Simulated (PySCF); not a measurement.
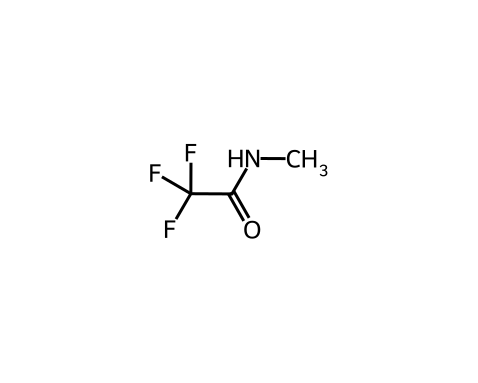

(Drawn from a calculation with PySCF.)

2D structure.

Q: Write the SMILES.

A: CNC(=O)C(F)(F)F

Q: Give the formula, hydrogens included.

A: C3H4F3NO.

Timing: the PBE0-D3(BJ)/def2-SVP geometry optimisation behind this (12 atoms in its input) took 3 min of wall time on one thread (processor not recorded).
